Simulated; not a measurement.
# Run report: SiC2, single-point calculation

The run: single-point calculation of SiC2 (Pnnm, 6 atoms in the cell). Method and program: DFT PBE, scalar-relativistic, plane waves, PAW, spin-polarised.

The structure was made by swapping elements on the sites of another compound; it need not be a known phase. It belongs to a series of runs on one base structure; here: marcasite type (Pnnm, No. 58). Figures and captions count atoms from 1; the log counts them from 0 in places.

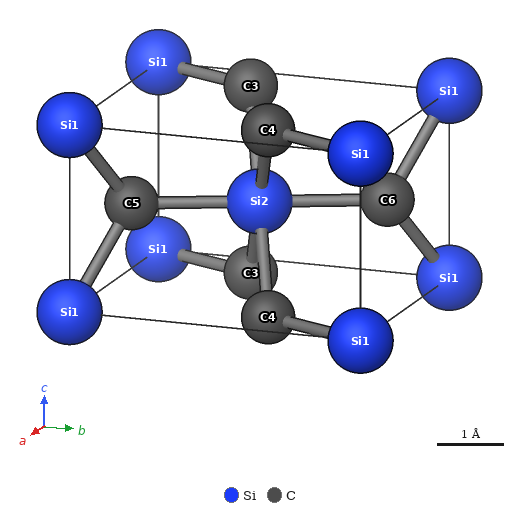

Figure 1. The input geometry (ball-and-stick view of the cell of the calculation, seen slightly off an axis; atoms are numbered from 1 in the order of the input).

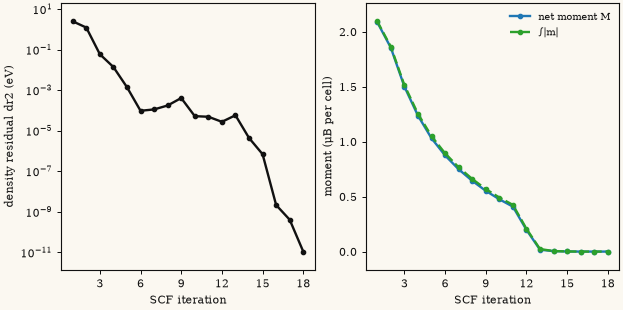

Figure 2. Convergence of the self-consistent field: density residual dr2 and magnetic moment against the SCF iteration. The residual falls unevenly and jumps up by a factor of two or more 2 times on the way down. The net moment goes from 2.1 to 0.0 μB per cell, and ∫|m| falls to zero.

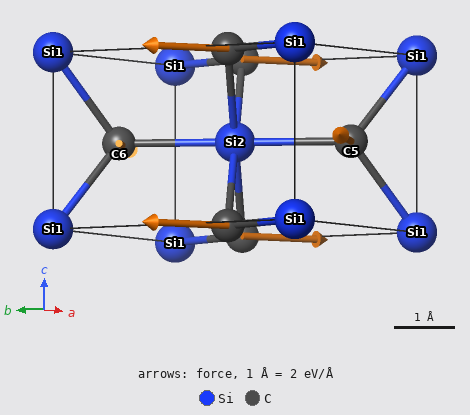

Figure 3. Forces on the atoms as orange arrows (ball-and-stick view of the cell of the calculation, seen at an oblique angle; atoms are numbered from 1 in the order of the input). The largest act on all 4 C atoms (3.44 eV/Å). The geometry is not a stationary point of this energy.

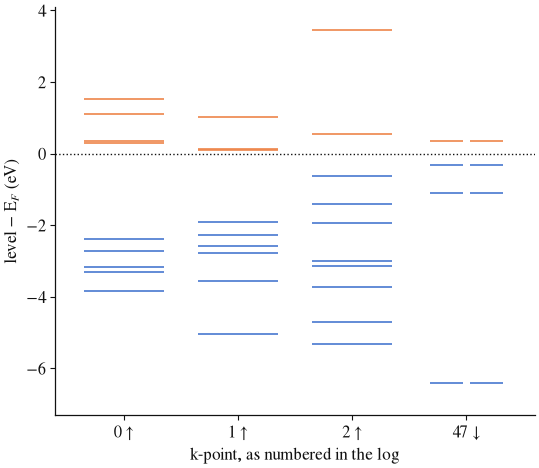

Figure 4. Kohn–Sham levels near the Fermi level (dotted) at the few k-points that the log prints; levels within 0.02 eV of each other stand side by side. The system is metallic on the full mesh.

The input that produced these results follows, with the program's output.

Input file:
```yaml
crystal:
  lattice:
    - [3.8921693151, 0.0, 0.0]
    - [0.0, 4.7503626123, 0.0]
    - [0.0, 0.0, 2.9654956956]
  atoms:
    - { symbol: Si, position: [0.0, 0.0, 0.0] }
    - { symbol: Si, position: [0.5, 0.5, 0.5] }
    - { symbol: C, position: [0.2004, 0.3787, 0.0], spin: 1.0 }
    - { symbol: C, position: [0.7996, 0.6213, 0.0], spin: 1.0 }
    - { symbol: C, position: [0.7004, 0.1213, 0.5], spin: 1.0 }
    - { symbol: C, position: [0.2996, 0.8787, 0.5], spin: 1.0 }
basis:
  ecutwfc: 420
kpoints:
  mp_grid: { grid: [6, 4, 6] }
hamiltonian:
  xc: pbe
scf:
  occupations: { method: gaussian, width: 0.1 }
  lower_state_search: "off"
output:
  forces: true
  stress: true
  eigenvalues: true
  populations: true
magnetization:
  spin_polarized: true
```

Run as:
```bash
dft run input.yaml --threads 1 --pin off --max-ram 2560MiB --backend cpu --events-out ev --progress --plain --runs-dir out
```

Log:
```
Engine: dft, aarch64-unknown-linux-gnu
Pseudopotentials: kind: paw
Pseudopotential: Si, paw, valence charge 4, recommended cutoff 420 eV (normal), Si.paw
Pseudopotential: C, paw, valence charge 4, recommended cutoff 420 eV (normal), C.paw
Functional definition: PBE
  parameter kappa = 0.804
  parameter beta = 0.06672455060314922
  exchange = pbe_x(kappa = kappa, mu = beta*pi^2/3)
  correlation = pbe_c(beta = beta)
Crystal: 6 atoms, lattice volume = 54.830 Å³
Basis set: ecut = 420 eV, 1059 PW (Γ), exchange–correlation on 54×64×40 points (8 copies of the dense FFT grid, shifted against one another)
Bands: 20, of which v1, the nominal top of the filled ones, is band 12 counted from 1 (11 counted from 0)
Symmetry: 8 space group operations
Space group: Pnnm (ITA 58), of the structure as read, at distance tolerance 3.8e-5 Å
Magnetic group: BNS 58.393 (UNI 491), of the structure as read, at distance tolerance 3.8e-5 Å
k-points: 48 of 144
Non-local potential: Si, projectors of the file, l = 0: 2, l = 1: 2, l = 2: 2
Non-local potential: C, projectors of the file, l = 0: 2, l = 1: 2, l = 2: 1
PAW form: soft (Blöchl's): semilocal exchange-correlation on the pseudo side does not see the compensation charge
PAW one-centre angular grid: Si, 110 points (default); XC on 64 Gauss nodes
PAW one-centre angular grid: C, 110 points (default); XC on 64 Gauss nodes
Initial density: superposition of atomic densities (chi_scale 0.1, normalization cell, long waves kept (reshape's long-wave potential 0.00 eV rms))
Starting moments: Σ|m| = 4 μB on 4 of 6 sites
Initial wavefunctions: pseudopotential atomic-orbital guess
Functional: x = pbe(κ = 0.804, μ = 0.2195149727645171), c = pbe(β = 0.06672455060314922)
SCF iter   1: F=—  HF=-2266.546734 eV  |F-HF|=—  |Δ(HF+E_count)|=         —  Δρ=4.84e-2 (↑3.94e-2 ↓4.84e-2)  dr2=2.48e0  dr2_m=2.65e-1  M=2.087 μB ∫|m|=2.095 μB  β_m=0.30  ethr=3.10e-3  ⟨swp⟩=5.8  Hψ=10071  notcnv=0
preconditioner: auto → Kerker (q_TF=auto, 2.377 Å⁻¹)  [metal: Δε(μ)=0.013 eV  Ē_g=11.958 eV  σ=0.100 eV  W_gap=0.07  n_scr=10 (ndim 8)  ℏωp=24.6 eV  f_vac=0.000  D(μ)=2.64/eV (n_scr^D=20)]
spin=Collinear: Kerker preconditioning applied to the charge; magnetization (m = ρ↑ − ρ↓) channel mixes plain (no charge-response kernel on spin).
SCF iter   2: F=—  HF=-2266.384714 eV  |F-HF|=—  |Δ(HF+E_count)|=   1.62e-1  Δρ=3.68e-2 (↑2.83e-2 ↓3.68e-2)  dr2=1.22e0  dr2_m=1.82e-1  M=1.855 μB ∫|m|=1.864 μB  β_m=0.30  ethr=3.10e-3  ⟨swp⟩=2.0  Hψ=3099  notcnv=0  defer=175
SCF iter   3: F=—  HF=-2266.205493 eV  |F-HF|=—  |Δ(HF+E_count)|=   1.79e-1  Δρ=2.04e-2 (↑2.04e-2 ↓1.84e-2)  dr2=5.91e-2  dr2_m=1.68e-1  M=1.501 μB ∫|m|=1.514 μB  β_m=0.30  ethr=3.10e-3  ⟨swp⟩=2.0  Hψ=3274  notcnv=0  defer=175
SCF iter   4: F=—  HF=-2266.295333 eV  |F-HF|=—  |Δ(HF+E_count)|=   8.98e-2  Δρ=1.76e-2 (↑1.76e-2 ↓1.62e-2)  dr2=1.38e-2  dr2_m=1.39e-1  M=1.237 μB ∫|m|=1.254 μB  β_m=0.30  ethr=2.46e-4  ⟨swp⟩=1.5  Hψ=2378  notcnv=0  defer=281
SCF iter   5: F=—  HF=-2266.364861 eV  |F-HF|=—  |Δ(HF+E_count)|=   6.95e-2  Δρ=1.49e-2 (↑1.45e-2 ↓1.49e-2)  dr2=1.40e-3  dr2_m=1.09e-1  M=1.031 μB ∫|m|=1.050 μB  β_m=0.30  ethr=5.75e-5  ⟨swp⟩=1.5  Hψ=2208  notcnv=0  defer=281
SCF iter   6: F=—  HF=-2266.414598 eV  |F-HF|=—  |Δ(HF+E_count)|=   4.97e-2  Δρ=1.27e-2 (↑1.27e-2 ↓1.27e-2)  dr2=9.59e-5  dr2_m=8.15e-2  M=0.875 μB ∫|m|=0.894 μB  β_m=0.30  ethr=5.83e-6  ⟨swp⟩=2.0  Hψ=2891  notcnv=0  defer=276
SCF iter   7: F=—  HF=-2266.450552 eV  |F-HF|=—  |Δ(HF+E_count)|=   3.60e-2  Δρ=1.10e-2 (↑1.10e-2 ↓1.09e-2)  dr2=1.12e-4  dr2_m=6.03e-2  M=0.749 μB ∫|m|=0.767 μB  β_m=0.30  ethr=3.99e-7  ⟨swp⟩=3.3  Hψ=4046  notcnv=0  defer=276
SCF iter   8: F=—  HF=-2266.476504 eV  |F-HF|=—  |Δ(HF+E_count)|=   2.60e-2  Δρ=9.44e-3 (↑9.44e-3 ↓9.37e-3)  dr2=1.75e-4  dr2_m=4.44e-2  M=0.644 μB ∫|m|=0.661 μB  β_m=0.30  ethr=3.99e-7  ⟨swp⟩=3.2  Hψ=3716  notcnv=0  defer=272
SCF iter   9: F=—  HF=-2266.495373 eV  |F-HF|=—  |Δ(HF+E_count)|=   1.89e-2  Δρ=8.19e-3 (↑8.19e-3 ↓8.01e-3)  dr2=4.08e-4  dr2_m=3.29e-2  M=0.553 μB ∫|m|=0.569 μB  β_m=0.30  ethr=3.99e-7  ⟨swp⟩=2.9  Hψ=3526  notcnv=0  defer=272
SCF iter  10: F=—  HF=-2266.509004 eV  |F-HF|=—  |Δ(HF+E_count)|=   1.36e-2  Δρ=6.94e-3 (↑6.93e-3 ↓6.94e-3)  dr2=5.21e-5  dr2_m=2.42e-2  M=0.476 μB ∫|m|=0.492 μB  β_m=0.30  ethr=3.99e-7  ⟨swp⟩=2.7  Hψ=3377  notcnv=0  defer=272
Mixer restart at iter 10: flushing history
spin-set hold released at iteration 10 (site moments contracting): the magnetisation degrees of freedom join the quasi-Newton model from the next iteration; the mixer history was flushed
SCF iter  11: F=—  HF=-2266.519025 eV  |F-HF|=—  |Δ(HF+E_count)|=   1.00e-2  Δρ=6.00e-3 (↑6.00e-3 ↓5.97e-3)  dr2=4.87e-5  dr2_m=1.80e-2  M=0.409 μB ∫|m|=0.425 μB  β_m=0.34  ethr=2.17e-7  ⟨swp⟩=3.1  Hψ=3670  notcnv=0  defer=272
SCF iter  12: F=—  HF=-2266.541220 eV  |F-HF|=—  |Δ(HF+E_count)|=   2.22e-2  Δρ=2.76e-3 (↑2.76e-3 ↓2.76e-3)  dr2=2.74e-5  dr2_m=3.82e-3  M=0.198 μB ∫|m|=0.208 μB  β_m=0.62  ethr=2.03e-7  ⟨swp⟩=3.1  Hψ=4057  notcnv=0  defer=272
SCF iter  13: F=—  HF=-2266.547199 eV  |F-HF|=—  |Δ(HF+E_count)|=   5.98e-3  Δρ=7.34e-4 (↑3.43e-4 ↓7.34e-4)  dr2=5.76e-5  dr2_m=1.37e-4  M=0.017 μB ∫|m|=0.023 μB  β_m=0.81  ethr=1.14e-7  ⟨swp⟩=3.1  Hψ=4165  notcnv=0  defer=269
SCF iter  14: F=—  HF=-2266.547457 eV  |F-HF|=—  |Δ(HF+E_count)|=   2.58e-4  Δρ=1.38e-4 (↑1.38e-4 ↓6.49e-5)  dr2=4.38e-6  dr2_m=4.01e-6  M=0.004 μB ∫|m|=0.005 μB  β_m=0.83  ethr=1.14e-7  ⟨swp⟩=2.7  Hψ=3385  notcnv=0  defer=263
SCF iter  15: F=—  HF=-2266.547476 eV  |F-HF|=—  |Δ(HF+E_count)|=   1.89e-5  Δρ=4.34e-5 (↑4.34e-5 ↓2.42e-5)  dr2=6.94e-7  dr2_m=2.10e-7  M=0.001 μB ∫|m|=0.001 μB  β_m=0.92  ethr=1.83e-8  ⟨swp⟩=2.0  Hψ=2849  notcnv=0  defer=265
iter 16 did not close the SCF: its close was put off for a magnetic moment that had not settled (scf_convergence_deferred on its scf_iter line)
SCF iter  16: F=-2266.547476 eV  HF=-2266.547476 eV  |F-HF|=2.38e-8  |Δ(HF+E_count)|=   2.62e-7  Δρ=6.35e-6 (↑5.91e-6 ↓6.35e-6)  dr2=2.15e-9  dr2_m=1.81e-8  M=0.000 μB ∫|m|=0.000 μB  β_m=0.96  ethr=4.17e-10  ⟨swp⟩=8.2  Hψ=9596  notcnv=0
iter 17 did not close the SCF: its close was put off for a magnetic moment that had not settled (scf_convergence_deferred on its scf_iter line)
SCF iter  17: F=-2266.547476 eV  HF=-2266.547476 eV  |F-HF|=5.47e-10  |Δ(HF+E_count)|=   3.75e-8  Δρ=1.51e-6 (↑6.84e-7 ↓1.51e-6)  dr2=4.06e-10  dr2_m=4.38e-10  M=0.000 μB ∫|m|=0.000 μB  β_m=0.98  ethr=8.94e-12  ⟨swp⟩=1.0  Hψ=5890  notcnv=0
SCF iter  18: F=-2266.547476 eV  HF=-2266.547476 eV  |F-HF|=1.14e-11  |Δ(HF+E_count)|=  8.98e-10  Δρ=1.80e-7 (↑1.09e-7 ↓1.80e-7)  dr2=1.09e-11  dr2_m=8.37e-12  M=0.000 μB ∫|m|=0.000 μB  ethr=1.69e-12  ⟨swp⟩=1.0  Hψ=5119  notcnv=0
WARN: the starting moments were not kept: the SCF closed with an absolute magnetisation of 5.0e-6 μB, where they sum to 4 μB in size (4 sites). That is at most 0.1 of that sum. Measured as dr2_m measures the in/out step, that magnetisation stands 3.3e-12 eV from none, at or under the dr2_threshold of 1.0e-7 eV: it is no larger than a step whose dr2_m would equal this threshold. The system may hold no moment; this SCF shows only that its start led to no more than that. To try another start: raise the starting moments (crystal.atoms[].spin, magnetization.per_species, magnetization.initial_magnetization, or on a non-collinear deck that types none of these the spinor_matrix: blocks that start its atoms; where the total moment is fixed, keep their sum and leave initial_magnetization as it is; typed ones take the place of any that the run laid by itself, positive ones on a crystal's lanthanoids without a Hubbard term where scf.initial_density.shell_occupations: [] is typed) or, if the notice of its spin-set hold's release reads "site moments contracting" or "site moments show no strong build", lengthen the hold (scf.mixing.spin_hold: { on: { confirm: 4 } }). Each may lead to a state that holds a moment. A second SCF, from the converged charge density, with the starting moments and any scf.initial_density.shell_occupations laid on it anew, would have followed, and was not run: the deck does not ask for one (magnetization.retry_lost_moments is false, the default). To let it run, set magnetization.retry_lost_moments: true and run the deck again, where that key's refused combinations let it; where memory then withholds it, that run's warning says so.
SCF 1 converged in 18 iterations: F = -2266.547476 eV  dr2 = 1.09e-11
  greatest PAW one-centre occupation: 0.692 electrons in one spin orbital (limit 2), on the C atom at site 5 (counted from 0), in its partial waves of l = 0
SCF converged after 18 iterations
Magnetization: 0.0000 μB (12.0000 up, 12.0000 down)
Absolute magnetization: 0.0000 μB (∫|ρ↑−ρ↓|, with the PAW one-centre terms)
Spin contamination: 0.0000 ħ² per cell (⟨S²⟩ above its minimum at these occupations)
Per-site moments (μB) at R_I (Å): [(9.764373945996664e-9, 0.8088209889693198), (9.764373989767303e-9, 0.8088209889693198), (3.758163455670353e-7, 0.8000432378901349), (3.758163456202662e-7, 0.8000432378901349), (3.758163456307809e-7, 0.800043237890135), (3.7581634559084097e-7, 0.800043237890135)]
Free energy (F): -2266.547476 eV
Harris-Foulkes:  -2266.547476 eV  (|F-HF|=1.14e-11)
Internal energy: -2266.531823 eV  (E = F + TS)
E sigma→0 (E₀):  -2266.539650 eV
Entropy (-TS):   -0.015653 eV (-2.609 meV/atom)
Fermi energy:    9.523790 eV
--- Per-component energies (eV) ---
  E_band       = 83.707563
  E_kinetic    = 428.676512
  E_local      = -281.904935  (includes V_loc(G=0)·N_el)
  E_nonlocal   = 159.277002
  E_hartree    = 67.974089
  E_xc         = -301.879923
  E_vxc        = -331.065816  (∫ρ·V_xc dr)
  E_paw        = -1419.097826  (= ΣΔE_a)
  E_vpaw       = -27.223381  (= ΣTr[D̂ρ^β])
  E_aug_tail   = 0.000032  (compensation charges beyond the density's cutoff)
  E_ewald      = -919.576775
  E_smearing   = -0.015653  (= −TS)
  E_closure    = 0.000000  (closes the sum)
  Σ components = -2266.547476   (vs F -2266.547476, Δ=0.00e0)
--- Forces (eV/Å), atoms counted from 1 ---
  atom   1  Si     0.00000000     0.00000000     0.00000000
  atom   2  Si     0.00000000     0.00000000     0.00000000
  atom   3  C     -3.12048193     1.45221610     0.00000000
  atom   4  C      3.12048193    -1.45221610    -0.00000000
  atom   5  C     -3.12048193    -1.45221610    -0.00000000
  atom   6  C      3.12048193     1.45221610     0.00000000
  max |Σ_I F_I| component: 4.44e-16 eV/Å
--- Stress (GPa, compression-positive) ---
      -15.045904      -0.000000      -0.000000
       -0.000000      -0.345055      -0.000000
       -0.000000      -0.000000       9.736902
  P = ⅓ Tr σ = -1.8847 GPa (-18.847 kbar)
--- Band table (eV; the first three rows and the last of 96) ---
  k-point 0 ↑: bands = ["-6.6520", "-1.8699", "-0.8000", "0.6821", "1.9926", "5.6799", "6.2019", "6.3634", "6.7906", "7.1389", "9.8316", "9.8841", "10.6255", "11.0406", "14.1491", "14.3462", "15.9844", "18.4541", "18.5827", "19.1869"]
  k-point 1 ↑: bands = ["-6.2599", "-1.6228", "-0.4686", "0.9591", "1.9280", "4.4733", "5.9705", "6.7415", "6.9523", "7.2357", "7.6207", "9.6246", "9.6576", "10.5332", "14.0084", "15.5793", "16.4144", "17.0534", "19.6350", "20.4809"]
  k-point 2 ↑: bands = ["-5.1109", "-1.6277", "0.4589", "1.2784", "1.6083", "4.2153", "4.8095", "5.8087", "6.3761", "6.5319", "7.5912", "8.1276", "8.9026", "10.0784", "12.9630", "14.3168", "16.0294", "18.0139", "20.2179", "20.6279"]
  k-point 47 ↓: bands = ["-1.2058", "-1.2058", "-0.8624", "-0.8624", "1.0842", "1.0842", "3.1045", "3.1045", "8.4139", "8.4139", "9.2137", "9.2137", "9.8822", "9.8822", "14.3381", "14.3381", "17.9180", "17.9180", "18.3396", "18.3396"]
--- Löwdin populations: 6 sites ---
  site symbol       q [e]    m [muB]
     0     Si      3.0181    -0.0000
     1     Si      3.0181    -0.0000
     2      C      4.4345     0.0000
     3      C      4.4345     0.0000
     4      C      4.4345     0.0000
     5      C      4.4345     0.0000
  spilling = 0.009399 (of n_electrons = 24.000000)
```

File populations.tsv:
```
# site	symbol	l	j	q_up	q_dn
# orbitals = lowdin
# n_electrons = 24.000000
# spilling = 0.009399
0	Si	0_3S	-	0.430827	0.430827
0	Si	1_3P	-	1.078245	1.078245
1	Si	0_3S	-	0.430827	0.430827
1	Si	1_3P	-	1.078245	1.078245
2	C	0_2S	-	0.684420	0.684420
2	C	1_2P	-	1.532847	1.532846
3	C	0_2S	-	0.684420	0.684420
3	C	1_2P	-	1.532847	1.532846
4	C	0_2S	-	0.684420	0.684420
4	C	1_2P	-	1.532847	1.532846
5	C	0_2S	-	0.684420	0.684420
5	C	1_2P	-	1.532847	1.532846
```

Key numbers:

| quantity | value |
| --- | --- |
| outcome | converged |
| space group (tolerance 0.01 Å) | Pnnm (58) |
| electrons treated | 24 |
| free energy | −2266.5475 eV |
| Fermi energy | 9.524 eV |
| gap on the k-point mesh | none (metallic) |
| net moment of the cell | 0.00 μB |
| integrated absolute moment | 0.00 μB |
| pressure | −1.88 GPa |
| largest force (length of the vector) | 3.442 eV/Å |
| hardware | 1 thread of Arm Neoverse N1, 24 GiB of memory available, shared host |
| wall time | 22 s |
| peak memory | 0.35 GiB |

The program warns: some starting moments were not kept.
